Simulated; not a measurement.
System: the Fr²⁺ ion, configuration [Xe] 4f14 5d10 6s2 6p5 (6p1/2: 2, 6p3/2: 3). The calculation used the in-house radial solver at this level: Dirac Kohn-Sham, BLYP, spin-unpolarised, spherical densities, point nucleus.

Wanted: the number of electrons inside radius r (solid) and the radial density 4πr²ρ (dashed).

The count levels off at 85 electrons. Half of them lie within 0.346 bohr, 90 % within 1.32 bohr and 99 % within 2.86 bohr. The radial density has minima at 0.0195, 0.0809 and 0.227 bohr, where the count stands at 2.0, 11.0 and 30.1; these part the shells that the density resolves.

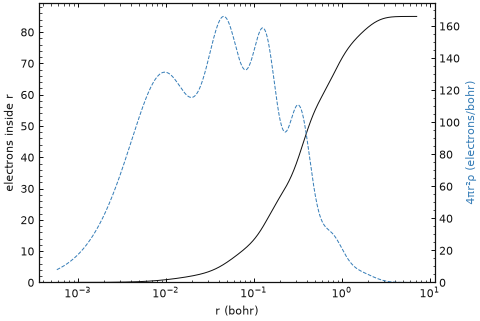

The run behind this took 0.25 s of wall time on one thread (processor not recorded).
